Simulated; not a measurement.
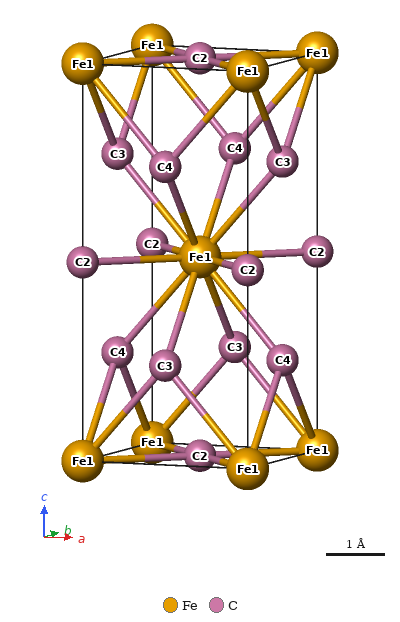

The structure (ball-and-stick view of the cell 2 times as large as that of the calculation, set on its symmetry axes, seen slightly off an axis; atoms are numbered from 1 in the order of the input).

FeC₃: single-point calculation

FeC₃ (4 atoms in the cell), computed with DFT PBE, scalar-relativistic, plane waves, PAW, spin-polarised.

The structure was built on a prototype by a generator; it need not be a known phase. It belongs to a series of runs on one base structure; here: TiAl3 (D0_22) type (I4/mmm, No. 139). Figures and captions count atoms from 1; the log counts them from 0 in places.

The input
```yaml
crystal:
  lattice:
    - [-1.5571708779, 1.5571708779, 3.4783557273]
    - [1.5571708779, -1.5571708779, 3.4783557273]
    - [1.5571708779, 1.5571708779, -3.4783557273]
  atoms:
    - { symbol: Fe, position: [0.0, 0.0, 0.0], spin: 4.0 }
    - { symbol: C, position: [0.5, 0.5, 0.0] }
    - { symbol: C, position: [0.25, 0.75, 0.5] }
    - { symbol: C, position: [0.75, 0.25, 0.5] }
basis:
  ecutwfc: 420
kpoints:
  mp_grid: { grid: [8, 8, 8] }
hamiltonian:
  xc: pbe
scf:
  occupations: { method: gaussian, width: 0.1 }
  lower_state_search: "off"
output:
  forces: true
  stress: true
  eigenvalues: true
  populations: true
magnetization:
  spin_polarized: true
```

Machine: 1 thread of Arm Neoverse V2, 24 GiB of memory available, shared host.

Run as:
```bash
dft run input.yaml --threads 1 --pin off --max-ram 2560MiB --backend cpu --events-out ev --progress --plain --runs-dir out
```

Output
```
Engine: dft, aarch64-unknown-linux-gnu
Pseudopotentials: kind: paw
Pseudopotential: Fe, paw, valence charge 16, recommended cutoff 420 eV (normal), Fe.paw
Pseudopotential: C, paw, valence charge 4, recommended cutoff 420 eV (normal), C.paw
Functional definition: PBE
  parameter kappa = 0.804
  parameter beta = 0.06672455060314922
  exchange = pbe_x(kappa = kappa, mu = beta*pi^2/3)
  correlation = pbe_c(beta = beta)
Crystal: 4 atoms, lattice volume = 33.737 Å³
Basis set: ecut = 420 eV, 671 PW (Γ), exchange–correlation on 60×60×60 points (8 copies of the dense FFT grid, shifted against one another)
Bands: 20, of which v1, the nominal top of the filled ones, is band 14 counted from 1 (13 counted from 0)
Symmetry: 16 space group operations
Space group: I4/mmm (ITA 139), of the structure as read, at distance tolerance 3.2e-5 Å
Magnetic group: BNS 139.531 (UNI 1191), of the structure as read, at distance tolerance 3.2e-5 Å
k-points: 59 of 512
Non-local potential: Fe, projectors of the file, l = 0: 3, l = 1: 2, l = 2: 3, l = 3: 1
Non-local potential: C, projectors of the file, l = 0: 2, l = 1: 2, l = 2: 1
PAW form: soft (Blöchl's): semilocal exchange-correlation on the pseudo side does not see the compensation charge
PAW one-centre angular grid: Fe, 590 points (default); XC on 64 Gauss nodes
PAW one-centre angular grid: C, 110 points (default); XC on 64 Gauss nodes
Initial density: superposition of atomic densities (chi_scale 0.1, normalization cell, long waves kept (reshape's long-wave potential 0.00 eV rms))
Starting moments: Σ|m| = 4 μB on 1 of 4 sites
Initial wavefunctions: pseudopotential atomic-orbital guess
Functional: x = pbe(κ = 0.804, μ = 0.2195149727645171), c = pbe(β = 0.06672455060314922)
SCF iter   1: F=—  HF=-5221.868652 eV  |F-HF|=—  |Δ(HF+E_count)|=         —  Δρ=7.97e-2 (↑5.15e-2 ↓7.97e-2)  dr2=1.21e0  dr2_m=1.18e0  M=2.510 μB ∫|m|=2.904 μB  β_m=0.30  ethr=3.10e-3  ⟨swp⟩=4.1  Hψ=9066  notcnv=0
preconditioner: auto → Kerker (q_TF=auto, 2.645 Å⁻¹)  [metal: Δε(μ)=0.010 eV  Ē_g=8.136 eV  σ=0.100 eV  W_gap=0.05  n_scr=10 (ndim 8)  ℏωp=28.6 eV  f_vac=0.000  D(μ)=2.80/eV (n_scr^D=32)]
spin=Collinear: Kerker preconditioning applied to the charge; magnetization (m = ρ↑ − ρ↓) channel mixes plain (no charge-response kernel on spin).
SCF iter   2: F=—  HF=-5221.811615 eV  |F-HF|=—  |Δ(HF+E_count)|=   5.70e-2  Δρ=7.04e-2 (↑7.04e-2 ↓3.43e-2)  dr2=6.30e-1  dr2_m=7.13e-1  M=2.689 μB ∫|m|=3.235 μB  β_m=0.30  ethr=3.10e-3  ⟨swp⟩=2.0  Hψ=3843  notcnv=0  defer=116
Mixer restart at iter 2: flushing history
spin-set hold released at iteration 2 (the charge has settled, or the pull on large starting moments outlasts its swing): the magnetisation degrees of freedom join the quasi-Newton model from the next iteration; the mixer history was flushed
SCF iter   3: F=—  HF=-5221.883449 eV  |F-HF|=—  |Δ(HF+E_count)|=   7.18e-2  Δρ=5.92e-2 (↑4.04e-2 ↓5.92e-2)  dr2=3.58e-1  dr2_m=7.29e-1  M=2.478 μB ∫|m|=2.957 μB  β_m=0.56  ethr=2.25e-3  ⟨swp⟩=2.1  Hψ=3310  notcnv=0  defer=117
SCF iter   4: F=—  HF=-5221.992208 eV  |F-HF|=—  |Δ(HF+E_count)|=   1.09e-1  Δρ=4.28e-2 (↑4.28e-2 ↓1.37e-2)  dr2=3.43e-1  dr2_m=1.97e-1  M=2.447 μB ∫|m|=3.011 μB  β_m=0.66  ethr=1.28e-3  ⟨swp⟩=2.1  Hψ=3933  notcnv=0  defer=120
SCF iter   5: F=—  HF=-5222.051426 eV  |F-HF|=—  |Δ(HF+E_count)|=   5.92e-2  Δρ=2.04e-2 (↑4.83e-3 ↓2.04e-2)  dr2=1.24e-1  dr2_m=4.31e-2  M=2.066 μB ∫|m|=2.619 μB  β_m=0.78  ethr=1.22e-3  ⟨swp⟩=2.6  Hψ=3885  notcnv=0  defer=129
SCF iter   6: F=—  HF=-5222.051106 eV  |F-HF|=—  |Δ(HF+E_count)|=   3.21e-4  Δρ=7.38e-3 (↑2.31e-3 ↓7.38e-3)  dr2=1.12e-2  dr2_m=6.34e-3  M=1.989 μB ∫|m|=2.537 μB  β_m=0.89  ethr=4.45e-4  ⟨swp⟩=1.5  Hψ=2791  notcnv=0  defer=123
SCF iter   7: F=—  HF=-5222.053380 eV  |F-HF|=—  |Δ(HF+E_count)|=   2.27e-3  Δρ=3.70e-3 (↑2.68e-3 ↓3.70e-3)  dr2=1.32e-2  dr2_m=1.67e-4  M=1.943 μB ∫|m|=2.475 μB  β_m=0.90  ethr=3.99e-5  ⟨swp⟩=1.7  Hψ=3182  notcnv=0  defer=123
SCF iter   8: F=—  HF=-5222.052621 eV  |F-HF|=—  |Δ(HF+E_count)|=   7.59e-4  Δρ=7.60e-4 (↑7.60e-4 ↓6.92e-4)  dr2=5.69e-4  dr2_m=1.20e-5  M=1.936 μB ∫|m|=2.451 μB  β_m=0.82  ethr=3.99e-5  ⟨swp⟩=1.1  Hψ=2335  notcnv=0  defer=123
SCF iter   9: F=—  HF=-5222.052590 eV  |F-HF|=—  |Δ(HF+E_count)|=   3.10e-5  Δρ=4.32e-4 (↑2.93e-4 ↓4.32e-4)  dr2=1.56e-4  dr2_m=5.44e-6  M=1.930 μB ∫|m|=2.438 μB  β_m=0.91  ethr=2.03e-6  ⟨swp⟩=1.7  Hψ=2664  notcnv=0  defer=123
SCF iter  10: F=—  HF=-5222.052585 eV  |F-HF|=—  |Δ(HF+E_count)|=   4.68e-6  Δρ=1.43e-4 (↑1.29e-4 ↓1.43e-4)  dr2=1.79e-5  dr2_m=4.94e-7  M=1.931 μB ∫|m|=2.439 μB  β_m=0.85  ethr=5.57e-7  ⟨swp⟩=1.0  Hψ=2236  notcnv=0  defer=123
SCF iter  11: F=—  HF=-5222.052597 eV  |F-HF|=—  |Δ(HF+E_count)|=   1.14e-5  Δρ=2.38e-5 (↑1.84e-5 ↓2.38e-5)  dr2=2.51e-7  dr2_m=4.94e-8  M=1.932 μB ∫|m|=2.439 μB  β_m=0.93  ethr=6.40e-8  ⟨swp⟩=1.2  Hψ=2323  notcnv=0  defer=123
iter 12 met the thresholds in force, and the SCF goes on: an eigenvalue changes by 1.01 meV, over its tolerance of 0.50 meV (output.eigenvalues, Limitations)
SCF iter  12: F=-5222.052597 eV  HF=-5222.052597 eV  |F-HF|=2.04e-8  |Δ(HF+E_count)|=   7.02e-8  Δρ=1.24e-5 (↑7.57e-6 ↓1.24e-5)  dr2=3.96e-8  dr2_m=1.36e-8  M=1.932 μB ∫|m|=2.439 μB  β_m=0.96  ethr=3.57e-10  ⟨swp⟩=6.6  Hψ=7752  notcnv=0
SCF iter  13: F=-5222.052597 eV  HF=-5222.052597 eV  |F-HF|=4.41e-9  |Δ(HF+E_count)|=   1.28e-8  Δρ=3.01e-6 (↑2.64e-6 ↓3.01e-6)  dr2=6.17e-9  dr2_m=9.28e-10  M=1.932 μB ∫|m|=2.439 μB  ethr=1.41e-10  ⟨swp⟩=2.0  Hψ=6964  notcnv=0
SCF 1 converged in 13 iterations: F = -5222.052597 eV  dr2 = 6.17e-9
  greatest PAW one-centre occupation: 1.002 electrons in one spin orbital (limit 2), on the Fe atom at site 0 (counted from 0), in its partial waves of l = 1
```

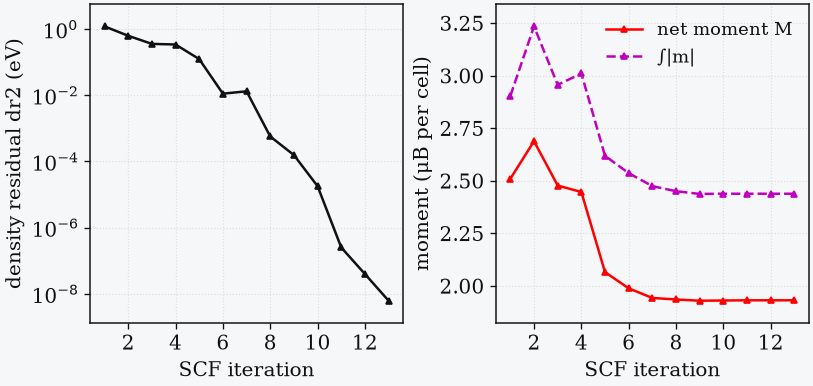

Convergence of the self-consistent field: density residual dr2 and magnetic moment against the SCF iteration. The residual falls almost steadily, with no more than small rises. The net moment goes from 2.5 to 1.9 μB per cell.

```
SCF converged after 13 iterations
an eigenvalue changed by more than its tolerance at an iteration that met the thresholds in force, so the SCF went on 1 time: the last check found none over its tolerance
Magnetization: 1.9320 μB (14.9660 up, 13.0340 down)
Absolute magnetization: 2.4421 μB (∫|ρ↑−ρ↓|, with the PAW one-centre terms)
Spin contamination: 0.1893 ħ² per cell (⟨S²⟩ above its minimum at these occupations)
Per-site moments (μB) at R_I (Å): [(2.0602870414360894, 0.908396021964172), (-0.028578818410683507, 0.908396021964172), (-0.07187280199876803, 0.908396021964172), (-0.07187280199876804, 0.908396021964172)]
Free energy (F): -5222.052597 eV
Harris-Foulkes:  -5222.052597 eV  (|F-HF|=4.41e-9)
Internal energy: -5222.041316 eV  (E = F + TS)
E sigma→0 (E₀):  -5222.046956 eV
Entropy (-TS):   -0.011281 eV (-2.820 meV/atom)
Fermi energy:    13.056365 eV
--- Per-component energies (eV) ---
  E_band       = -240.788997
  E_kinetic    = 581.839511
  E_local      = -2804.702075  (includes V_loc(G=0)·N_el)
  E_nonlocal   = 304.628104
  E_hartree    = 1154.570740
  E_xc         = -255.069986
  E_vxc        = -321.248420  (∫ρ·V_xc dr)
  E_paw        = -1657.958380  (= ΣΔE_a)
  E_vpaw       = -310.452982  (= ΣTr[D̂ρ^β])
  E_aug_tail   = 0.000798  (compensation charges beyond the density's cutoff)
  E_ewald      = -2545.350029
  E_smearing   = -0.011281  (= −TS)
  E_closure    = 0.000000  (closes the sum)
  Σ components = -5222.052597   (vs F -5222.052597, Δ=0.00e0)
--- Forces (eV/Å), atoms counted from 1 ---
  atom   1  Fe     0.00000000     0.00000000    -0.00000000
  atom   2  C      0.00000000    -0.00000000    -0.00000000
  atom   3  C     -0.00000000     0.00000000     0.00000000
  atom   4  C      0.00000000     0.00000000    -0.00000000
  max |Σ_I F_I| component: 6.94e-17 eV/Å
--- Stress (GPa, compression-positive) ---
      -22.465719      -0.000000       0.000000
       -0.000000     -22.465719      -0.000000
        0.000000      -0.000000      -5.261413
  P = ⅓ Tr σ = -16.7310 GPa (-167.310 kbar)
--- Band table (eV; the first three rows and the last of 118) ---
  k-point 0 ↑: bands = ["-75.7796", "-41.8620", "-41.8620", "-41.7398", "-3.3655", "4.9895", "7.0891", "8.2407", "8.2407", "8.3946", "8.4858", "10.6268", "12.0785", "12.0785", "12.1711", "12.9013", "12.9013", "15.7490", "16.0921", "17.9334"]
  k-point 1 ↑: bands = ["-75.7792", "-41.8651", "-41.8650", "-41.7393", "-2.9581", "5.1772", "6.1757", "6.7756", "8.0728", "8.6654", "9.3127", "10.5634", "11.6586", "12.0442", "12.1246", "13.4148", "13.4773", "15.9194", "16.2734", "16.9841"]
  k-point 2 ↑: bands = ["-75.7782", "-41.8726", "-41.8723", "-41.7381", "-1.7758", "4.5100", "5.1415", "6.3556", "7.5087", "8.2042", "8.9544", "11.5507", "11.5563", "11.6395", "11.8335", "13.2461", "14.0424", "15.5353", "16.6178", "17.4540"]
  k-point 58 ↓: bands = ["-73.3112", "-39.4446", "-39.4446", "-39.3513", "-1.4796", "-0.0179", "6.9496", "8.5269", "8.5269", "10.9444", "12.4128", "12.4128", "12.4642", "13.2315", "14.5619", "14.5797", "14.5797", "15.0162", "15.2932", "18.1311"]
--- Löwdin populations: 4 sites ---
  site symbol       q [e]    m [muB]
     0     Fe     15.0665     2.0893
     1      C      4.2984    -0.0034
     2      C      4.2675    -0.0757
     3      C      4.2675    -0.0757
  spilling = 0.003575 (of n_electrons = 28.000000)
```

File populations.tsv
```
# site	symbol	l	j	q_up	q_dn
# orbitals = lowdin
# n_electrons = 28.000000
# spilling = 0.003575
0	Fe	0_3S	-	0.990724	0.991353
0	Fe	0_4S	-	0.201424	0.186631
0	Fe	1_3P	-	2.997453	2.997242
0	Fe	2_3D	-	4.388299	2.313366
1	C	0_2S	-	0.827214	0.801771
1	C	1_2P	-	1.320269	1.349127
2	C	0_2S	-	0.852152	0.823591
2	C	1_2P	-	1.243769	1.347999
3	C	0_2S	-	0.852152	0.823591
3	C	1_2P	-	1.243769	1.347999
```

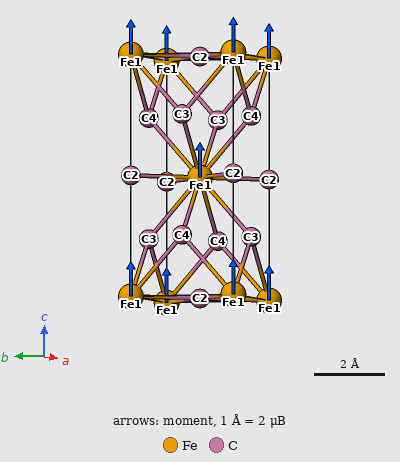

Magnetic moments of the sites as blue arrows (ball-and-stick view of the cell 2 times as large as that of the calculation, set on its symmetry axes, seen at an oblique angle; atoms are numbered from 1 in the order of the input); small moments hardly show. The run is collinear, so the axis drawn is arbitrary. Site moments: Fe1 (2.06 μB); C3, C4 (−0.07 μB). They are counted near the atoms and needn't add up to the moment of the cell.

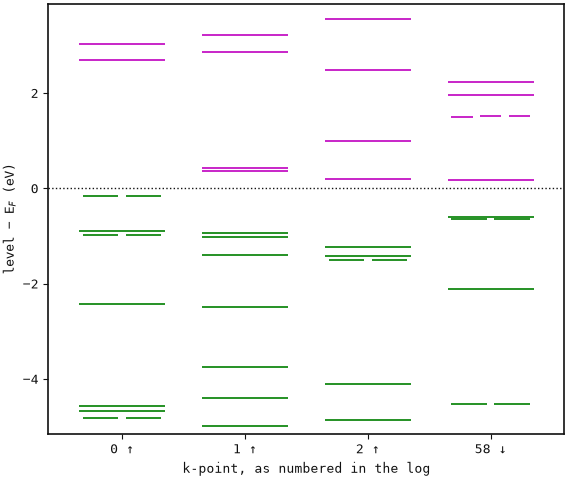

Kohn–Sham levels near the Fermi level (dotted) at the few k-points that the log prints; levels within 0.02 eV of each other stand side by side. The system is metallic on the full mesh.

Summary

- outcome: converged
- space group (tolerance 0.01 Å): I4/mmm (139)
- electrons treated: 28
- free energy: −5222.0526 eV
- Fermi energy: 13.056 eV
- gap on the k-point mesh: none (metallic)
- net moment of the cell: 1.93 μB
- integrated absolute moment: 2.44 μB
- pressure: −16.73 GPa
- largest force (length of the vector): under 0.001 eV/Å
- wall time: 7 s
- peak memory: 0.35 GiB
